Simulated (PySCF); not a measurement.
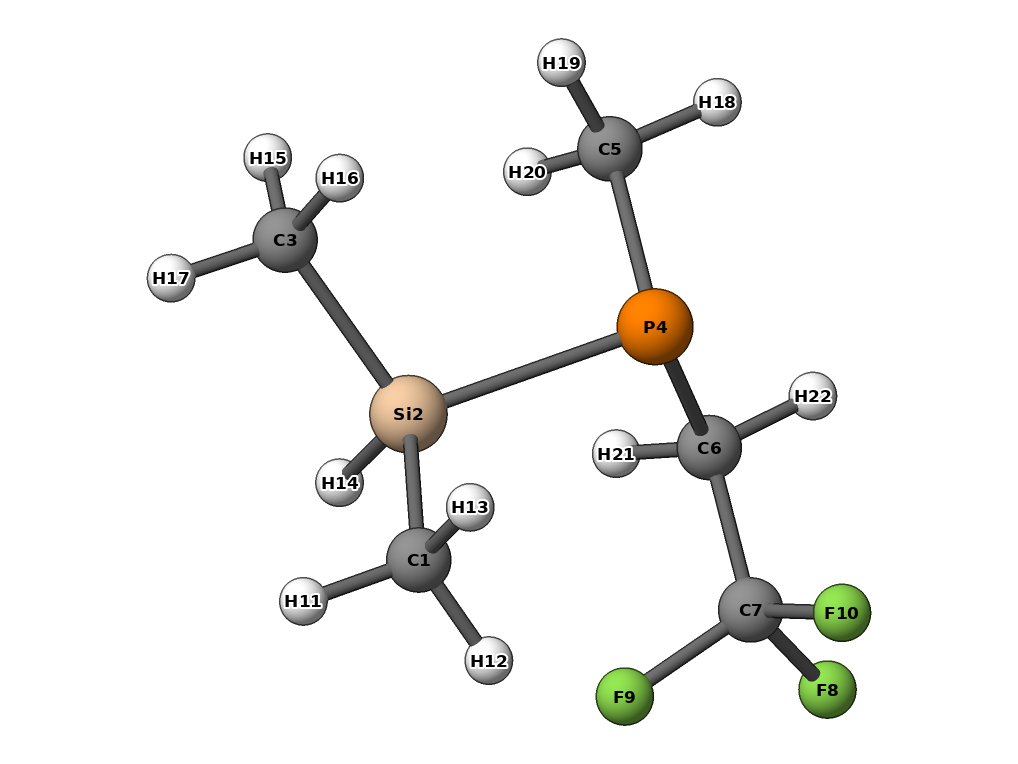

The questions are on isotropic NMR shieldings of the H atoms. The computed structure is the end point of a GFN2-xTB optimisation. No frequency run is at hand to confirm it as a minimum. Properties computed with GIAO PBE0/pcSseg-1 NMR shielding, non-relativistic, gas phase (PySCF 2.14.0).

Give the isotropic NMR shieldings of the H atoms atom by atom.

```tsv
atom	σ (ppm)
H11	31.52
H12	31.06
H13	31.51
H14	27.24
H15	31.53
H16	31.73
H17	31.49
H18	30.58
H19	30.76
H20	30.63
H21	29.34
H22	29.24
```

The geometry is semi-empirical. Around P, Si such bond lengths and angles can be off by a tenth of an ångström or more and by several degrees, and values that hang on the shape move with them.

The PBE0/pcSseg-1 NMR shielding run behind this (22 atoms in its input) took 3 min of wall time on one thread (processor not recorded).
